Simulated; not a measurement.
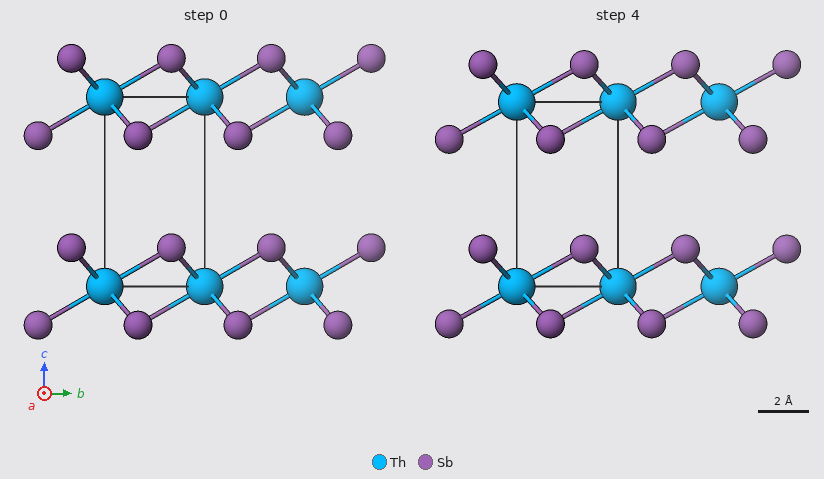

The structure of crystalline ThSb2 (built on the CdI2 type) (coarse preliminary run) before (left) and after (right) a relaxation, at one scale.

The picture is a ball-and-stick view of the cell of the calculation, repeated 1 × 2 × 1 with one cell outlined, seen along the a axis.

Case: volume 47.781 Å^3/atom.

Level of theory: DFT PBEsol, scalar-relativistic, plane waves, PAW. (plane-wave cutoff 420 eV; k-point mesh 6 × 6 × 4; occupations gaussian; smearing width 0.05 eV; no spin polarisation; cell relaxed at fixed volume; force threshold 0.01 eV/Å; at most 40 steps)

What changed between the two?

The largest moves relative to the cell, 0.008 Å, are those of Sb atoms. Th stays in place. The drawn cell changes at constant volume: a = b 4.654 → 4.716 Å (+1.3 %), c 7.641 → 7.441 Å (−2.6 %). Near-neighbour distances that change, for instance: Sb–Th 3.107 → 3.114 Å. The space group stays P-3m1 (No. 164). Over 3 accepted moves (4 points after the start) the energy falls by 1.0 meV per atom. Largest force component: 0.014 eV/Å at the start, 0.0052 eV/Å at the end. Pressure: −0.52 GPa at the start and −0.85 GPa at the end. At 1 point the geometry stayed and the basis and grid were re-selected for the new cell (energy shift of less than 0.05 meV per atom at most each time).

Time and hardware: the PBEsol fixed-volume relaxation behind this (3 atoms in its input) took 14 s of wall time on 4 threads (processor not recorded). The program was a development build.
